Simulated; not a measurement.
## Geometry relaxation, with input and output: C₅H₁₅AsSi (part 2 of 2)

The same run, continued: C₅H₁₅AsSi; RKS PBE-D4/def2-SVP. The geometry: force-field start.

Geometry of the input (Å):
```
C  -0.7002  -2.7136  -1.4441
C  -0.3048  -1.7777  -0.3108
As 0.4829  -0.1168  -1.0408
Si -1.4192  1.0791  -1.1265
C  1.2103  0.5808  0.6974
C  0.1892  0.6314  1.8600
C  1.8290  1.9807  0.4964
H  -1.4743  -2.1304  -2.0770
H  -1.1869  -3.5860  -1.0084
H  0.1221  -2.9296  -2.0728
H  0.4447  -2.3136  0.3202
H  -1.1585  -1.5335  0.3454
H  -1.2654  2.5387  -1.1523
H  -2.2301  0.7113  -2.3382
H  -2.3528  0.7180  0.0267
H  2.0431  -0.0535  1.0379
H  -0.6303  1.3451  1.6491
H  0.6777  0.9734  2.8088
H  -0.2102  -0.4056  2.0682
H  2.5293  1.9575  -0.2941
H  2.2616  2.3521  1.4069
H  1.0335  2.6622  0.1766
```

Trajectory as extended XYZ, continued
```
22
Properties=species:S:1:pos:R:3:forces:R:3 step=3 energy=-74114.51632
C    -0.7404   -2.7282   -1.4745   -0.1102   0.1405   0.0875
C    -0.2897   -1.8382   -0.3095   -0.0321  -0.0297  -0.1009
As    0.5235   -0.1201   -0.9767   -0.0108  -0.0846   0.0165
Si   -1.5282    1.1014   -1.1682   -0.0150  -0.0676   0.0854
C     1.2077    0.6235    0.7804   -0.0152   0.1019  -0.0063
C     0.2172    0.6570    1.9510    0.1128   0.0031  -0.1362
C     1.8290    2.0012    0.4885   -0.1614  -0.1736   0.1498
H    -1.5208   -2.2392   -2.1015    0.0842   0.0093   0.1063
H    -1.1843   -3.6731   -1.0976    0.0708  -0.0563  -0.0487
H     0.1051   -2.9712   -2.1486    0.0056  -0.0756   0.0082
H     0.5101   -2.3325    0.2886   -0.0529   0.0394  -0.0959
H    -1.1294   -1.6354    0.3873    0.0118   0.0370  -0.0177
H    -1.2749    2.5882   -1.2050    0.0148  -0.0326  -0.0073
H    -2.2277    0.7198   -2.4531    0.0726   0.0029   0.0718
H    -2.4717    0.8073   -0.0241   -0.0187   0.0274  -0.0454
H     2.0261   -0.0988    1.0244   -0.0995   0.1146  -0.0559
H    -0.6107    1.3724    1.7653   -0.0069   0.0093  -0.0143
H     0.7317    0.9857    2.8811   -0.0122  -0.0008  -0.0063
H    -0.2358   -0.3339    2.1567    0.0238   0.0107  -0.0203
H     2.5637    1.9553   -0.3403    0.0333   0.0095   0.0333
H     2.3396    2.3839    1.3972    0.0610   0.0697  -0.0338
H     1.0505    2.7448    0.2070    0.0444  -0.0547   0.0300
22
Properties=species:S:1:pos:R:3:forces:R:3 step=5 energy=-74114.52917
C    -0.7655   -2.7198   -1.4642   -0.0130   0.0478   0.0579
C    -0.2823   -1.8387   -0.3116    0.0124  -0.0235  -0.0210
As    0.5376   -0.1296   -0.9833   -0.0040   0.0149   0.0094
Si   -1.5123    1.0814   -1.1550   -0.0085   0.0071   0.0012
C     1.2101    0.6300    0.7723    0.0022   0.0294   0.0119
C     0.2065    0.6603    1.9241    0.0203  -0.0031  -0.0313
C     1.8343    2.0041    0.5045   -0.0355  -0.0502   0.0083
H    -1.5993   -2.2494   -2.0245   -0.0092   0.0379  -0.0067
H    -1.1350   -3.6977   -1.0941    0.0023  -0.0423   0.0069
H     0.0481   -2.9149   -2.1904    0.0200  -0.0414  -0.0350
H     0.5260   -2.3434    0.2602    0.0028   0.0028  -0.0142
H    -1.1011   -1.6252    0.4049   -0.0036   0.0076   0.0064
H    -1.2523    2.5660   -1.1881    0.0034  -0.0051  -0.0003
H    -2.1891    0.7052   -2.4478    0.0111  -0.0041   0.0009
H    -2.4810    0.7927   -0.0335   -0.0028  -0.0023  -0.0018
H     2.0242   -0.0872    1.0240   -0.0053   0.0067  -0.0028
H    -0.6263    1.3659    1.7210   -0.0013   0.0032   0.0018
H     0.7008    0.9995    2.8611   -0.0050   0.0003   0.0008
H    -0.2379   -0.3344    2.1267   -0.0010   0.0019   0.0024
H     2.5906    1.9659   -0.3059   -0.0017   0.0044   0.0114
H     2.3319    2.3929    1.4190    0.0066   0.0057  -0.0109
H     1.0625    2.7464    0.2092    0.0098   0.0023   0.0051
22
Properties=species:S:1:pos:R:3:forces:R:3 step=6 energy=-74114.53125
C    -0.7831   -2.7138   -1.4530   -0.0079   0.0163  -0.0058
C    -0.2587   -1.8407   -0.3136    0.0333  -0.0257  -0.0043
As    0.5445   -0.1248   -0.9870    0.0283   0.0032  -0.0166
Si   -1.5102    1.0729   -1.1603   -0.0181  -0.0043  -0.0052
C     1.2098    0.6343    0.7703   -0.0073   0.0134   0.0100
C     0.1996    0.6610    1.9148    0.0079  -0.0064   0.0193
C     1.8337    2.0084    0.5118    0.0077  -0.0041  -0.0118
H    -1.6166   -2.2230   -1.9972   -0.0092   0.0044  -0.0033
H    -1.1658   -3.6849   -1.0744    0.0021   0.0081   0.0059
H     0.0094   -2.9338   -2.1981   -0.0091   0.0038   0.0093
H     0.5681   -2.3516    0.2245    0.0060  -0.0029   0.0090
H    -1.0506   -1.6292    0.4332   -0.0093  -0.0052  -0.0063
H    -1.2593    2.5592   -1.1735    0.0004  -0.0053   0.0027
H    -2.1605    0.7040   -2.4682   -0.0085   0.0057  -0.0020
H    -2.4920    0.7610   -0.0562    0.0009   0.0032  -0.0049
H     2.0232   -0.0822    1.0250   -0.0037  -0.0017   0.0026
H    -0.6252    1.3783    1.7183    0.0053  -0.0014  -0.0142
H     0.6916    0.9827    2.8591   -0.0081   0.0016   0.0027
H    -0.2562   -0.3315    2.1023   -0.0008   0.0043   0.0104
H     2.5964    1.9746   -0.2926   -0.0043  -0.0017   0.0001
H     2.3272    2.3957    1.4292   -0.0027  -0.0032   0.0005
H     1.0655    2.7533    0.2143   -0.0030  -0.0021   0.0017
22
Properties=species:S:1:pos:R:3:forces:R:3 step=7 energy=-74114.53271
C    -0.8040   -2.7002   -1.4466    0.0159  -0.0205  -0.0507
C    -0.2321   -1.8489   -0.3135    0.0241  -0.0223   0.0156
As    0.5591   -0.1275   -0.9864    0.0118  -0.0029  -0.0013
Si   -1.5040    1.0567   -1.1684   -0.0144   0.0056  -0.0154
C     1.2105    0.6363    0.7752   -0.0147  -0.0128  -0.0045
C     0.1918    0.6660    1.9111   -0.0168   0.0036   0.0326
C     1.8330    2.0092    0.5170    0.0480   0.0482  -0.0101
H    -1.6557   -2.1962   -1.9522    0.0266  -0.0198   0.0195
H    -1.1755   -3.6771   -1.0695   -0.0052   0.0338   0.0015
H    -0.0405   -2.9161   -2.2255   -0.0488   0.0335   0.0508
H     0.6101   -2.3730    0.1890   -0.0283   0.0060  -0.0083
H    -0.9978   -1.6410    0.4628    0.0194  -0.0169  -0.0293
H    -1.2536    2.5433   -1.1621   -0.0048  -0.0041   0.0040
H    -2.1386    0.7042   -2.4889   -0.0026   0.0046   0.0027
H    -2.5014    0.7336   -0.0814    0.0111  -0.0037  -0.0020
H     2.0227   -0.0787    1.0375    0.0010  -0.0048   0.0052
H    -0.6336    1.3796    1.7026    0.0081  -0.0032  -0.0102
H     0.6735    0.9958    2.8581   -0.0026   0.0002  -0.0032
H    -0.2633   -0.3259    2.1023    0.0017  -0.0003   0.0063
H     2.6024    1.9759   -0.2813   -0.0129  -0.0078  -0.0035
H     2.3211    2.4009    1.4358   -0.0107  -0.0095   0.0017
H     1.0666    2.7533    0.2130   -0.0060  -0.0070  -0.0013
22
Properties=species:S:1:pos:R:3:forces:R:3 step=8 energy=-74114.53374
C    -0.8280   -2.6843   -1.4429    0.0172   0.0050  -0.0755
C    -0.2021   -1.8614   -0.3159   -0.0068  -0.0236   0.0364
As    0.5774   -0.1335   -0.9838    0.0322   0.0064  -0.0017
Si   -1.4928    1.0374   -1.1754   -0.0335  -0.0126  -0.0082
C     1.2107    0.6399    0.7815   -0.0151  -0.0351   0.0028
C     0.1800    0.6774    1.9064   -0.0279   0.0116   0.0322
C     1.8357    2.0108    0.5224    0.0444   0.0615  -0.0145
H    -1.6955   -2.1612   -1.9052    0.0812  -0.0527   0.0483
H    -1.1938   -3.6644   -1.0689   -0.0122   0.0286  -0.0016
H    -0.0978   -2.8942   -2.2563   -0.0699   0.0459   0.0781
H     0.6531   -2.4040    0.1465   -0.0661   0.0269  -0.0319
H    -0.9386   -1.6592    0.4915    0.0469  -0.0265  -0.0535
H    -1.2570    2.5260   -1.1438    0.0005  -0.0071   0.0056
H    -2.1144    0.7004   -2.5067    0.0030   0.0070   0.0119
H    -2.4941    0.6866   -0.0997    0.0086   0.0036  -0.0141
H     2.0196   -0.0737    1.0565    0.0070  -0.0077   0.0076
H    -0.6465    1.3841    1.6784    0.0103  -0.0072   0.0016
H     0.6481    1.0224    2.8550    0.0011  -0.0026  -0.0133
H    -0.2725   -0.3143    2.1065    0.0034   0.0031  -0.0025
H     2.6113    1.9744   -0.2692   -0.0059  -0.0105  -0.0117
H     2.3161    2.4075    1.4429   -0.0102  -0.0112   0.0081
H     1.0717    2.7532    0.2088   -0.0082  -0.0026  -0.0043
22
Properties=species:S:1:pos:R:3:forces:R:3 step=10 energy=-74114.53554
C    -0.8478   -2.6641   -1.4429   -0.0078   0.0318   0.0250
C    -0.1749   -1.8789   -0.3171   -0.0232   0.0001  -0.0233
As    0.5972   -0.1429   -0.9724    0.0187   0.0011   0.0145
Si   -1.4850    1.0100   -1.1828   -0.0377  -0.0139   0.0184
C     1.2100    0.6433    0.7955    0.0060  -0.0007  -0.0190
C     0.1679    0.7006    1.9110    0.0144  -0.0049  -0.0243
C     1.8436    2.0106    0.5188   -0.0244  -0.0192   0.0198
H    -1.7278   -2.1244   -1.8525    0.0050  -0.0008   0.0084
H    -1.2083   -3.6498   -1.0822    0.0028  -0.0190  -0.0132
H    -0.1535   -2.8458   -2.2886    0.0046  -0.0170  -0.0046
H     0.6838   -2.4456    0.1023    0.0081   0.0133  -0.0101
H    -0.8819   -1.6934    0.5167   -0.0055   0.0153   0.0088
H    -1.2741    2.5014   -1.0962    0.0081  -0.0268  -0.0003
H    -2.0807    0.7097   -2.5351    0.0177   0.0063   0.0184
H    -2.5006    0.6105   -0.1371    0.0115   0.0073  -0.0179
H     2.0138   -0.0700    1.0892   -0.0116   0.0162  -0.0075
H    -0.6537    1.4056    1.6650   -0.0085   0.0061  -0.0025
H     0.6300    1.0584    2.8570    0.0032   0.0031   0.0071
H    -0.2877   -0.2874    2.1219   -0.0008   0.0006  -0.0062
H     2.6214    1.9570   -0.2698    0.0031  -0.0014   0.0086
H     2.3170    2.4160    1.4387    0.0079   0.0098  -0.0046
H     1.0819    2.7492    0.1893    0.0083  -0.0074   0.0045
22
Properties=species:S:1:pos:R:3:forces:R:3 step=11 energy=-74114.53618
C    -0.8583   -2.6572   -1.4392   -0.0052   0.0384   0.0172
C    -0.1671   -1.8795   -0.3190    0.0039  -0.0206  -0.0070
As    0.6076   -0.1451   -0.9740   -0.0173   0.0247   0.0118
Si   -1.4819    0.9958   -1.1775   -0.0137   0.0035  -0.0155
C     1.2116    0.6464    0.7942    0.0175  -0.0123  -0.0017
C     0.1622    0.7057    1.9025    0.0180  -0.0072  -0.0132
C     1.8477    2.0132    0.5213   -0.0273  -0.0258   0.0006
H    -1.7425   -2.1125   -1.8331    0.0087  -0.0045   0.0072
H    -1.2165   -3.6440   -1.0793    0.0038  -0.0148  -0.0092
H    -0.1766   -2.8366   -2.2960   -0.0008  -0.0130   0.0021
H     0.6946   -2.4520    0.0863   -0.0030   0.0053  -0.0049
H    -0.8622   -1.6930    0.5248   -0.0005   0.0082   0.0003
H    -1.2774    2.4870   -1.0720   -0.0019  -0.0262   0.0014
H    -2.0602    0.7085   -2.5399    0.0000   0.0102   0.0203
H    -2.5037    0.5777   -0.1451    0.0190   0.0046  -0.0194
H     2.0131   -0.0666    1.0944   -0.0087   0.0152  -0.0009
H    -0.6569    1.4120    1.6511   -0.0057   0.0063  -0.0017
H     0.6189    1.0629    2.8515   -0.0014   0.0030   0.0066
H    -0.2960   -0.2818    2.1103   -0.0023   0.0025  -0.0020
H     2.6309    1.9580   -0.2619    0.0030   0.0025   0.0091
H     2.3150    2.4197    1.4440    0.0051   0.0049  -0.0046
H     1.0884    2.7514    0.1855    0.0088  -0.0047   0.0035
22
Properties=species:S:1:pos:R:3:forces:R:3 step=12 energy=-74114.53646
C    -0.8653   -2.6514   -1.4318    0.0034   0.0275   0.0004
C    -0.1571   -1.8781   -0.3193    0.0130  -0.0292  -0.0015
As    0.6123   -0.1427   -0.9769   -0.0028  -0.0051  -0.0161
Si   -1.4836    0.9848   -1.1834   -0.0034   0.0292   0.0147
C     1.2128    0.6466    0.7929   -0.0078   0.0129   0.0063
C     0.1566    0.7092    1.8940    0.0079  -0.0030   0.0068
C     1.8527    2.0120    0.5252   -0.0102  -0.0131  -0.0134
H    -1.7561   -2.1053   -1.8096    0.0165  -0.0111   0.0080
H    -1.2169   -3.6409   -1.0721    0.0011  -0.0031  -0.0033
H    -0.1967   -2.8282   -2.3002   -0.0127  -0.0003   0.0172
H     0.7101   -2.4527    0.0717   -0.0166   0.0042  -0.0029
H    -0.8399   -1.6908    0.5351    0.0083  -0.0043  -0.0143
H    -1.2801    2.4737   -1.0493   -0.0137  -0.0163  -0.0016
H    -2.0613    0.7238   -2.5509    0.0130  -0.0017   0.0145
H    -2.5040    0.5452   -0.1593    0.0098   0.0063  -0.0173
H     2.0111   -0.0671    1.0987   -0.0078  -0.0004  -0.0083
H    -0.6582    1.4191    1.6377    0.0022   0.0018  -0.0001
H     0.6080    1.0639    2.8466   -0.0046  -0.0001   0.0023
H    -0.3070   -0.2766    2.0975   -0.0025   0.0040   0.0030
H     2.6428    1.9552   -0.2510   -0.0002   0.0037   0.0063
H     2.3133    2.4195    1.4508    0.0003  -0.0010  -0.0027
H     1.0974    2.7508    0.1822    0.0068  -0.0010   0.0020
```

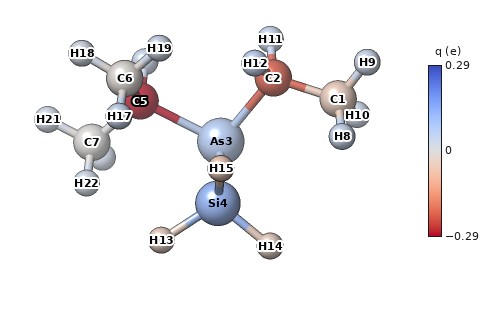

**Figure 1.** Mulliken charges, as the colour of each atom (ball-and-stick view, seen at a tilt; atoms are numbered from 1 in the order of the input; Mulliken charges depend strongly on the basis). By element: C −0.28 to 0.00, As +0.08, Si +0.12 and H −0.05 to +0.06 e.

Key numbers

- outcome: converged
- total energy: −74114.5365 eV
- mean-field energy: −74113.9221 eV
- dispersion energy: −0.6144 eV
- SCF solution under orbital rotations: stable
- largest force (length of the vector) at the end: 0.033 eV/Å
- dipole moment: 1.40 D
- wall time: 35 s (CPU time 43 s)
- peak memory: 0.83 GiB

Hardware used: one NVIDIA H100 GPU, with 4 threads of AMD EPYC 7R13. The host and GPU were shared, and the program was a development build.
